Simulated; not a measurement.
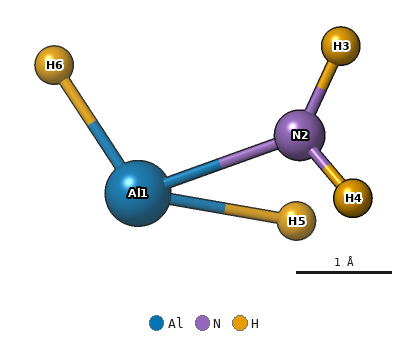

**Figure 1.** The input geometry (ball-and-stick view, seen at a tilt; atoms are numbered from 1 in the order of the input). Sticks mark near contacts.

## AlNH4: molecular dynamics (part 1 of 5)

System: AlNH4.
Method: RKS revPBE/def2-SVPD.

It belongs to a series of runs on one base structure; here: dynamics from the highest image of the converged band. Figures and captions count atoms from 1; the log counts them from 0 in places.

Input file:
```yaml
crystal:
  periodic: [false, false, false]
  atoms:
    - { symbol: Al, position_ang: [0.462717, -0.362818, -0.35258] }
    - { symbol: "N", position_ang: [1.047226, -0.039103, 1.498759] }
    - { symbol: H, position_ang: [0.564131, 0.378722, 2.314338] }
    - { symbol: H, position_ang: [1.945502, -0.426341, 1.809164] }
    - { symbol: H, position_ang: [1.674108, 0.641224, 0.370554] }
    - { symbol: H, position_ang: [-1.158586, -0.191682, -0.333834] }
basis:
  gaussian: { orbitals: def2-SVPD }
hamiltonian:
  xc: revpbe
md:
  timestep: 0.5
  n_steps: 200
  ensemble: nve
  temperature: 300.0
  initial_velocities: maxwell_boltzmann
  seed: 7012
```

Hardware: 2 threads of Intel Xeon @ 2.50GHz (Skylake/Cascade Lake), 12 GiB of memory available, shared host.

Launch command:
```bash
dft run input.yaml --threads 2 --pin off --max-ram 3072MiB --backend cpu --events-out ev --progress --plain --runs-dir out
```

Log:
```
Engine: dft, x86_64-unknown-linux-gnu
Functional definition: revPBE
  parameter kappa = 1.245
  parameter beta = 0.06672455060314922
  exchange = pbe_x(kappa = kappa, mu = beta*pi^2/3)
  correlation = pbe_c(beta = beta)
660 factors; their error is unknown
mean field evaluation 1: about -8134.3165 eV, gradient 6.6e1 eV
mean field evaluation 2: about -8058.7242 eV, gradient 1.5e2 eV
mean field evaluation 4: about -8142.5931 eV, gradient 2.2e1 eV
mean field evaluation 8: about -8144.9586 eV, gradient 2.6e-1 eV
mean field evaluation 16: about -8144.9173 eV, gradient 9.2e-5 eV
mean field -8144.91726342 eV, -299.3201886076 hartree, gradient 1.3e-5 eV, S^2 0.000000; 0 other end points of the search recorded, 0 dependent functions left out
the calculation of the forces begins
reference -8144.91732197 eV, -299.3201907592 hartree; 12, 12 occupied and 64, 64 virtual orbitals, 660 factors
md step     0: t =     0.00 fs  T =   300.0 K  F+E_penalty+E_count = -8144.91726342 eV  E_kin = 0.155112 eV  conserved = -8144.76215142 eV  (29 SCF iters)
these checks for a lower state are left out or cut short: starts, cluster_reference, orbital_swaps, neighbouring_geometries, increment
660 factors; their error is unknown
mean field -8144.91378716 eV, -299.3200608574 hartree, gradient 1.9e-5 eV, S^2 0.000000; 0 other end points of the search recorded, 0 dependent functions left out
the calculation of the forces begins
reference -8144.91384560 eV, -299.3200630050 hartree; 12, 12 occupied and 64, 64 virtual orbitals, 660 factors
md step     1: t =     0.50 fs  T =   293.4 K  F+E_penalty+E_count = -8144.91378716 eV  E_kin = 0.151718 eV  conserved = -8144.76206944 eV  (30 SCF iters)
[... from here on the SCF iterations and repeated set-up lines of each step are left out, up to the last step ...]
md step     2: t =     1.00 fs  T =   275.9 K  F+E_penalty+E_count = -8144.90456410 eV  E_kin = 0.142661 eV  conserved = -8144.76190356 eV  (30 SCF iters)
md step     3: t =     1.50 fs  T =   252.2 K  F+E_penalty+E_count = -8144.89212835 eV  E_kin = 0.130413 eV  conserved = -8144.76171561 eV  (30 SCF iters)
md step     4: t =     2.00 fs  T =   227.9 K  F+E_penalty+E_count = -8144.87940514 eV  E_kin = 0.117844 eV  conserved = -8144.76156070 eV  (30 SCF iters)
md step     5: t =     2.50 fs  T =   207.6 K  F+E_penalty+E_count = -8144.86882893 eV  E_kin = 0.107353 eV  conserved = -8144.76147595 eV  (30 SCF iters)
md step     6: t =     3.00 fs  T =   193.9 K  F+E_penalty+E_count = -8144.86173695 eV  E_kin = 0.100260 eV  conserved = -8144.76147735 eV  (30 SCF iters)
md step     7: t =     3.50 fs  T =   186.7 K  F+E_penalty+E_count = -8144.85810660 eV  E_kin = 0.096548 eV  conserved = -8144.76155909 eV  (30 SCF iters)
md step     8: t =     4.00 fs  T =   183.7 K  F+E_penalty+E_count = -8144.85665458 eV  E_kin = 0.094961 eV  conserved = -8144.76169323 eV  (29 SCF iters)
md step     9: t =     4.50 fs  T =   180.8 K  F+E_penalty+E_count = -8144.85529798 eV  E_kin = 0.093467 eV  conserved = -8144.76183137 eV  (30 SCF iters)
md step    10: t =     5.00 fs  T =   174.1 K  F+E_penalty+E_count = -8144.85193340 eV  E_kin = 0.090020 eV  conserved = -8144.76191372 eV  (30 SCF iters)
md step    11: t =     5.50 fs  T =   161.5 K  F+E_penalty+E_count = -8144.84537102 eV  E_kin = 0.083481 eV  conserved = -8144.76189032 eV  (30 SCF iters)
md step    12: t =     6.00 fs  T =   143.8 K  F+E_penalty+E_count = -8144.83608107 eV  E_kin = 0.074329 eV  conserved = -8144.76175167 eV  (30 SCF iters)
md step    13: t =     6.50 fs  T =   125.2 K  F+E_penalty+E_count = -8144.82629268 eV  E_kin = 0.064742 eV  conserved = -8144.76155037 eV  (30 SCF iters)
md step    14: t =     7.00 fs  T =   111.7 K  F+E_penalty+E_count = -8144.81914892 eV  E_kin = 0.057761 eV  conserved = -8144.76138745 eV  (31 SCF iters)
md step    15: t =     7.50 fs  T =   107.9 K  F+E_penalty+E_count = -8144.81715983 eV  E_kin = 0.055804 eV  conserved = -8144.76135614 eV  (31 SCF iters)
md step    16: t =     8.00 fs  T =   114.7 K  F+E_penalty+E_count = -8144.82080168 eV  E_kin = 0.059323 eV  conserved = -8144.76147885 eV  (32 SCF iters)
md step    17: t =     8.50 fs  T =   128.6 K  F+E_penalty+E_count = -8144.82818080 eV  E_kin = 0.066489 eV  conserved = -8144.76169207 eV  (31 SCF iters)
md step    18: t =     9.00 fs  T =   143.3 K  F+E_penalty+E_count = -8144.83598553 eV  E_kin = 0.074094 eV  conserved = -8144.76189144 eV  (31 SCF iters)
md step    19: t =     9.50 fs  T =   152.9 K  F+E_penalty+E_count = -8144.84107202 eV  E_kin = 0.079077 eV  conserved = -8144.76199498 eV  (29 SCF iters)
md step    20: t =    10.00 fs  T =   154.3 K  F+E_penalty+E_count = -8144.84174531 eV  E_kin = 0.079768 eV  conserved = -8144.76197690 eV  (31 SCF iters)
md step    21: t =    10.50 fs  T =   147.7 K  F+E_penalty+E_count = -8144.83820618 eV  E_kin = 0.076345 eV  conserved = -8144.76186103 eV  (31 SCF iters)
md step    22: t =    11.00 fs  T =   136.4 K  F+E_penalty+E_count = -8144.83222055 eV  E_kin = 0.070525 eV  conserved = -8144.76169591 eV  (31 SCF iters)
md step    23: t =    11.50 fs  T =   125.4 K  F+E_penalty+E_count = -8144.82637373 eV  E_kin = 0.064842 eV  conserved = -8144.76153211 eV  (31 SCF iters)
md step    24: t =    12.00 fs  T =   119.6 K  F+E_penalty+E_count = -8144.82326503 eV  E_kin = 0.061856 eV  conserved = -8144.76140945 eV  (31 SCF iters)
md step    25: t =    12.50 fs  T =   122.8 K  F+E_penalty+E_count = -8144.82485867 eV  E_kin = 0.063507 eV  conserved = -8144.76135193 eV  (31 SCF iters)
md step    26: t =    13.00 fs  T =   136.8 K  F+E_penalty+E_count = -8144.83208981 eV  E_kin = 0.070724 eV  conserved = -8144.76136576 eV  (31 SCF iters)
md step    27: t =    13.50 fs  T =   161.2 K  F+E_penalty+E_count = -8144.84476919 eV  E_kin = 0.083332 eV  conserved = -8144.76143676 eV  (31 SCF iters)
md step    28: t =    14.00 fs  T =   194.0 K  F+E_penalty+E_count = -8144.86181721 eV  E_kin = 0.100287 eV  conserved = -8144.76153061 eV  (30 SCF iters)
md step    29: t =    14.50 fs  T =   232.5 K  F+E_penalty+E_count = -8144.88182183 eV  E_kin = 0.120224 eV  conserved = -8144.76159761 eV  (30 SCF iters)
md step    30: t =    15.00 fs  T =   275.1 K  F+E_penalty+E_count = -8144.90382408 eV  E_kin = 0.142236 eV  conserved = -8144.76158821 eV  (30 SCF iters)
md step    31: t =    15.50 fs  T =   322.2 K  F+E_penalty+E_count = -8144.92807201 eV  E_kin = 0.166592 eV  conserved = -8144.76147963 eV  (30 SCF iters)
md step    32: t =    16.00 fs  T =   377.2 K  F+E_penalty+E_count = -8144.95634008 eV  E_kin = 0.195040 eV  conserved = -8144.76129992 eV  (30 SCF iters)
md step    33: t =    16.50 fs  T =   445.5 K  F+E_penalty+E_count = -8144.99147292 eV  E_kin = 0.230347 eV  conserved = -8144.76112635 eV  (30 SCF iters)
md step    34: t =    17.00 fs  T =   532.2 K  F+E_penalty+E_count = -8145.03620898 eV  E_kin = 0.275164 eV  conserved = -8144.76104496 eV  (30 SCF iters)
md step    35: t =    17.50 fs  T =   639.8 K  F+E_penalty+E_count = -8145.09189509 eV  E_kin = 0.330800 eV  conserved = -8144.76109474 eV  (30 SCF iters)
md step    36: t =    18.00 fs  T =   767.2 K  F+E_penalty+E_count = -8145.15791140 eV  E_kin = 0.396670 eV  conserved = -8144.76124179 eV  (30 SCF iters)
md step    37: t =    18.50 fs  T =   910.5 K  F+E_penalty+E_count = -8145.23217728 eV  E_kin = 0.470771 eV  conserved = -8144.76140649 eV  (30 SCF iters)
md step    38: t =    19.00 fs  T =  1065.4 K  F+E_penalty+E_count = -8145.31234825 eV  E_kin = 0.550832 eV  conserved = -8144.76151600 eV  (30 SCF iters)
md step    39: t =    19.50 fs  T =  1228.9 K  F+E_penalty+E_count = -8145.39693656 eV  E_kin = 0.635398 eV  conserved = -8144.76153883 eV  (28 SCF iters)
md step    40: t =    20.00 fs  T =  1400.9 K  F+E_penalty+E_count = -8145.48582415 eV  E_kin = 0.724338 eV  conserved = -8144.76148635 eV  (30 SCF iters)
md step    41: t =    20.50 fs  T =  1583.5 K  F+E_penalty+E_count = -8145.58011350 eV  E_kin = 0.818718 eV  conserved = -8144.76139565 eV  (30 SCF iters)
md step    42: t =    21.00 fs  T =  1779.8 K  F+E_penalty+E_count = -8145.68155761 eV  E_kin = 0.920246 eV  conserved = -8144.76131189 eV  (30 SCF iters)
md step    43: t =    21.50 fs  T =  1993.2 K  F+E_penalty+E_count = -8145.79184297 eV  E_kin = 1.030566 eV  conserved = -8144.76127693 eV  (30 SCF iters)
md step    44: t =    22.00 fs  T =  2225.3 K  F+E_penalty+E_count = -8145.91191388 eV  E_kin = 1.150590 eV  conserved = -8144.76132343 eV  (30 SCF iters)
md step    45: t =    22.50 fs  T =  2475.6 K  F+E_penalty+E_count = -8146.04145064 eV  E_kin = 1.279981 eV  conserved = -8144.76146957 eV  (30 SCF iters)
md step    46: t =    23.00 fs  T =  2740.4 K  F+E_penalty+E_count = -8146.17859041 eV  E_kin = 1.416877 eV  conserved = -8144.76171388 eV  (29 SCF iters)
md step    47: t =    23.50 fs  T =  3013.2 K  F+E_penalty+E_count = -8146.31996962 eV  E_kin = 1.557938 eV  conserved = -8144.76203170 eV  (29 SCF iters)
md step    48: t =    24.00 fs  T =  3285.6 K  F+E_penalty+E_count = -8146.46114229 eV  E_kin = 1.698769 eV  conserved = -8144.76237341 eV  (29 SCF iters)
md step    49: t =    24.50 fs  T =  3548.4 K  F+E_penalty+E_count = -8146.59736308 eV  E_kin = 1.834686 eV  conserved = -8144.76267682 eV  (29 SCF iters)
md step    50: t =    25.00 fs  T =  3794.0 K  F+E_penalty+E_count = -8146.72454174 eV  E_kin = 1.961651 eV  conserved = -8144.76289055 eV  (29 SCF iters)
md step    51: t =    25.50 fs  T =  4017.1 K  F+E_penalty+E_count = -8146.84000345 eV  E_kin = 2.077001 eV  conserved = -8144.76300234 eV  (29 SCF iters)
md step    52: t =    26.00 fs  T =  4215.5 K  F+E_penalty+E_count = -8146.94263608 eV  E_kin = 2.179584 eV  conserved = -8144.76305223 eV  (28 SCF iters)
md step    53: t =    26.50 fs  T =  4388.7 K  F+E_penalty+E_count = -8147.03225485 eV  E_kin = 2.269144 eV  conserved = -8144.76311054 eV  (28 SCF iters)
md step    54: t =    27.00 fs  T =  4536.0 K  F+E_penalty+E_count = -8147.10852825 eV  E_kin = 2.345297 eV  conserved = -8144.76323077 eV  (28 SCF iters)
md step    55: t =    27.50 fs  T =  4654.9 K  F+E_penalty+E_count = -8147.17016998 eV  E_kin = 2.406761 eV  conserved = -8144.76340939 eV  (26 SCF iters)
md step    56: t =    28.00 fs  T =  4741.2 K  F+E_penalty+E_count = -8147.21496348 eV  E_kin = 2.451370 eV  conserved = -8144.76359325 eV  (26 SCF iters)
md step    57: t =    28.50 fs  T =  4790.4 K  F+E_penalty+E_count = -8147.24054706 eV  E_kin = 2.476831 eV  conserved = -8144.76371575 eV  (26 SCF iters)
md step    58: t =    29.00 fs  T =  4799.8 K  F+E_penalty+E_count = -8147.24541698 eV  E_kin = 2.481684 eV  conserved = -8144.76373334 eV  (26 SCF iters)
md step    59: t =    29.50 fs  T =  4769.4 K  F+E_penalty+E_count = -8147.22960454 eV  E_kin = 2.465964 eV  conserved = -8144.76364047 eV  (26 SCF iters)
md step    60: t =    30.00 fs  T =  4702.4 K  F+E_penalty+E_count = -8147.19479573 eV  E_kin = 2.431335 eV  conserved = -8144.76346036 eV  (28 SCF iters)
md step    61: t =    30.50 fs  T =  4604.6 K  F+E_penalty+E_count = -8147.14398501 eV  E_kin = 2.380751 eV  conserved = -8144.76323403 eV  (28 SCF iters)
md step    62: t =    31.00 fs  T =  4482.9 K  F+E_penalty+E_count = -8147.08083941 eV  E_kin = 2.317831 eV  conserved = -8144.76300867 eV  (28 SCF iters)
md step    63: t =    31.50 fs  T =  4344.2 K  F+E_penalty+E_count = -8147.00896275 eV  E_kin = 2.246137 eV  conserved = -8144.76282536 eV  (28 SCF iters)
md step    64: t =    32.00 fs  T =  4194.1 K  F+E_penalty+E_count = -8146.93124516 eV  E_kin = 2.168533 eV  conserved = -8144.76271214 eV  (27 SCF iters)
md step    65: t =    32.50 fs  T =  4036.0 K  F+E_penalty+E_count = -8146.84943159 eV  E_kin = 2.086756 eV  conserved = -8144.76267524 eV  (28 SCF iters)
md step    66: t =    33.00 fs  T =  3870.8 K  F+E_penalty+E_count = -8146.76403726 eV  E_kin = 2.001342 eV  conserved = -8144.76269480 eV  (28 SCF iters)
md step    67: t =    33.50 fs  T =  3697.9 K  F+E_penalty+E_count = -8146.67467471 eV  E_kin = 1.911947 eV  conserved = -8144.76272779 eV  (27 SCF iters)
md step    68: t =    34.00 fs  T =  3516.2 K  F+E_penalty+E_count = -8146.58074854 eV  E_kin = 1.818031 eV  conserved = -8144.76271709 eV  (28 SCF iters)
md step    69: t =    34.50 fs  T =  3326.1 K  F+E_penalty+E_count = -8146.48234552 eV  E_kin = 1.719730 eV  conserved = -8144.76261537 eV  (28 SCF iters)
md step    70: t =    35.00 fs  T =  3130.4 K  F+E_penalty+E_count = -8146.38095834 eV  E_kin = 1.618545 eV  conserved = -8144.76241291 eV  (28 SCF iters)
md step    71: t =    35.50 fs  T =  2934.9 K  F+E_penalty+E_count = -8146.27962883 eV  E_kin = 1.517478 eV  conserved = -8144.76215082 eV  (28 SCF iters)
md step    72: t =    36.00 fs  T =  2747.2 K  F+E_penalty+E_count = -8146.18231982 eV  E_kin = 1.420414 eV  conserved = -8144.76190617 eV  (28 SCF iters)
md step    73: t =    36.50 fs  T =  2574.3 K  F+E_penalty+E_count = -8146.09275896 eV  E_kin = 1.331009 eV  conserved = -8144.76174977 eV  (28 SCF iters)
md step    74: t =    37.00 fs  T =  2420.9 K  F+E_penalty+E_count = -8146.01338565 eV  E_kin = 1.251682 eV  conserved = -8144.76170405 eV  (28 SCF iters)
md step    75: t =    37.50 fs  T =  2288.5 K  F+E_penalty+E_count = -8145.94500077 eV  E_kin = 1.183262 eV  conserved = -8144.76173833 eV  (28 SCF iters)
md step    76: t =    38.00 fs  T =  2176.7 K  F+E_penalty+E_count = -8145.88721340 eV  E_kin = 1.125418 eV  conserved = -8144.76179494 eV  (28 SCF iters)
md step    77: t =    38.50 fs  T =  2084.0 K  F+E_penalty+E_count = -8145.83931400 eV  E_kin = 1.077494 eV  conserved = -8144.76182006 eV  (28 SCF iters)
md step    78: t =    39.00 fs  T =  2010.1 K  F+E_penalty+E_count = -8145.80109297 eV  E_kin = 1.039306 eV  conserved = -8144.76178716 eV  (27 SCF iters)
md step    79: t =    39.50 fs  T =  1956.4 K  F+E_penalty+E_count = -8145.77325231 eV  E_kin = 1.011549 eV  conserved = -8144.76170335 eV  (29 SCF iters)
md step    80: t =    40.00 fs  T =  1925.8 K  F+E_penalty+E_count = -8145.75729503 eV  E_kin = 0.995691 eV  conserved = -8144.76160443 eV  (30 SCF iters)
md step    81: t =    40.50 fs  T =  1921.4 K  F+E_penalty+E_count = -8145.75496416 eV  E_kin = 0.993421 eV  conserved = -8144.76154319 eV  (29 SCF iters)
md step    82: t =    41.00 fs  T =  1945.4 K  F+E_penalty+E_count = -8145.76741393 eV  E_kin = 1.005840 eV  conserved = -8144.76157431 eV  (30 SCF iters)
md step    83: t =    41.50 fs  T =  1997.2 K  F+E_penalty+E_count = -8145.79436494 eV  E_kin = 1.032629 eV  conserved = -8144.76173607 eV  (29 SCF iters)
md step    84: t =    42.00 fs  T =  2072.3 K  F+E_penalty+E_count = -8145.83351545 eV  E_kin = 1.071477 eV  conserved = -8144.76203833 eV  (30 SCF iters)
md step    85: t =    42.50 fs  T =  2162.2 K  F+E_penalty+E_count = -8145.88041503 eV  E_kin = 1.117963 eV  conserved = -8144.76245180 eV  (29 SCF iters)
md step    86: t =    43.00 fs  T =  2255.2 K  F+E_penalty+E_count = -8145.92895653 eV  E_kin = 1.166053 eV  conserved = -8144.76290362 eV  (28 SCF iters)
md step    87: t =    43.50 fs  T =  2338.8 K  F+E_penalty+E_count = -8145.97253773 eV  E_kin = 1.209254 eV  conserved = -8144.76328407 eV  (29 SCF iters)
md step    88: t =    44.00 fs  T =  2402.7 K  F+E_penalty+E_count = -8146.00577193 eV  E_kin = 1.242305 eV  conserved = -8144.76346663 eV  (29 SCF iters)
md step    89: t =    44.50 fs  T =  2442.8 K  F+E_penalty+E_count = -8146.02638824 eV  E_kin = 1.263036 eV  conserved = -8144.76335196 eV  (29 SCF iters)
md step    90: t =    45.00 fs  T =  2463.5 K  F+E_penalty+E_count = -8146.03664972 eV  E_kin = 1.273729 eV  conserved = -8144.76292046 eV  (29 SCF iters)
md step    91: t =    45.50 fs  T =  2478.1 K  F+E_penalty+E_count = -8146.04353233 eV  E_kin = 1.281265 eV  conserved = -8144.76226721 eV  (28 SCF iters)
md step    92: t =    46.00 fs  T =  2505.8 K  F+E_penalty+E_count = -8146.05717862 eV  E_kin = 1.295580 eV  conserved = -8144.76159825 eV  (28 SCF iters)
md step    93: t =    46.50 fs  T =  2565.7 K  F+E_penalty+E_count = -8146.08773785 eV  E_kin = 1.326565 eV  conserved = -8144.76117294 eV  (28 SCF iters)
md step    94: t =    47.00 fs  T =  2669.7 K  F+E_penalty+E_count = -8146.14152125 eV  E_kin = 1.380325 eV  conserved = -8144.76119645 eV  (28 SCF iters)
md step    95: t =    47.50 fs  T =  2816.7 K  F+E_penalty+E_count = -8146.21804351 eV  E_kin = 1.456329 eV  conserved = -8144.76171470 eV  (28 SCF iters)
md step    96: t =    48.00 fs  T =  2991.8 K  F+E_penalty+E_count = -8146.30943573 eV  E_kin = 1.546859 eV  conserved = -8144.76257697 eV  (28 SCF iters)
md step    97: t =    48.50 fs  T =  3170.3 K  F+E_penalty+E_count = -8146.40269616 eV  E_kin = 1.639189 eV  conserved = -8144.76350690 eV  (27 SCF iters)
md step    98: t =    49.00 fs  T =  3325.7 K  F+E_penalty+E_count = -8146.48373766 eV  E_kin = 1.719502 eV  conserved = -8144.76423577 eV  (28 SCF iters)
md step    99: t =    49.50 fs  T =  3436.3 K  F+E_penalty+E_count = -8146.54132245 eV  E_kin = 1.776708 eV  conserved = -8144.76461443 eV  (28 SCF iters)
md step   100: t =    50.00 fs  T =  3490.4 K  F+E_penalty+E_count = -8146.56929334 eV  E_kin = 1.804655 eV  conserved = -8144.76463794 eV  (29 SCF iters)
md step   101: t =    50.50 fs  T =  3485.8 K  F+E_penalty+E_count = -8146.56669632 eV  E_kin = 1.802293 eV  conserved = -8144.76440343 eV  (29 SCF iters)
md step   102: t =    51.00 fs  T =  3427.9 K  F+E_penalty+E_count = -8146.53640259 eV  E_kin = 1.772360 eV  conserved = -8144.76404263 eV  (29 SCF iters)
md step   103: t =    51.50 fs  T =  3325.7 K  F+E_penalty+E_count = -8146.48319834 eV  E_kin = 1.719533 eV  conserved = -8144.76366556 eV  (29 SCF iters)
md step   104: t =    52.00 fs  T =  3189.0 K  F+E_penalty+E_count = -8146.41217002 eV  E_kin = 1.648837 eV  conserved = -8144.76333259 eV  (29 SCF iters)
md step   105: t =    52.50 fs  T =  3026.4 K  F+E_penalty+E_count = -8146.32781718 eV  E_kin = 1.564766 eV  conserved = -8144.76305157 eV  (30 SCF iters)
md step   106: t =    53.00 fs  T =  2845.3 K  F+E_penalty+E_count = -8146.23394504 eV  E_kin = 1.471150 eV  conserved = -8144.76279465 eV  (30 SCF iters)
md step   107: t =    53.50 fs  T =  2652.7 K  F+E_penalty+E_count = -8146.13409654 eV  E_kin = 1.371573 eV  conserved = -8144.76252326 eV  (30 SCF iters)
md step   108: t =    54.00 fs  T =  2456.1 K  F+E_penalty+E_count = -8146.03212218 eV  E_kin = 1.269904 eV  conserved = -8144.76221804 eV  (29 SCF iters)
md step   109: t =    54.50 fs  T =  2263.9 K  F+E_penalty+E_count = -8145.93244494 eV  E_kin = 1.170547 eV  conserved = -8144.76189843 eV  (29 SCF iters)
md step   110: t =    55.00 fs  T =  2085.2 K  F+E_penalty+E_count = -8145.83974959 eV  E_kin = 1.078135 eV  conserved = -8144.76161491 eV  (29 SCF iters)
md step   111: t =    55.50 fs  T =  1927.9 K  F+E_penalty+E_count = -8145.75820878 eV  E_kin = 0.996790 eV  conserved = -8144.76141871 eV  (29 SCF iters)
md step   112: t =    56.00 fs  T =  1797.5 K  F+E_penalty+E_count = -8145.69070073 eV  E_kin = 0.929370 eV  conserved = -8144.76133119 eV  (29 SCF iters)
md step   113: t =    56.50 fs  T =  1696.5 K  F+E_penalty+E_count = -8145.63847526 eV  E_kin = 0.877140 eV  conserved = -8144.76133489 eV  (29 SCF iters)
md step   114: t =    57.00 fs  T =  1624.7 K  F+E_penalty+E_count = -8145.60140297 eV  E_kin = 0.840015 eV  conserved = -8144.76138808 eV  (29 SCF iters)
md step   115: t =    57.50 fs  T =  1580.5 K  F+E_penalty+E_count = -8145.57860385 eV  E_kin = 0.817158 eV  conserved = -8144.76144589 eV  (29 SCF iters)
md step   116: t =    58.00 fs  T =  1562.1 K  F+E_penalty+E_count = -8145.56914187 eV  E_kin = 0.807667 eV  conserved = -8144.76147460 eV  (28 SCF iters)
```

Cost: the revPBE/def2-SVPD dynamics run behind this (6 atoms in its input) took 2.8 min of wall time on 2 threads of Intel Xeon Platinum 8259CL (Skylake/Cascade Lake). The machine was shared with other jobs. The program was a development build.
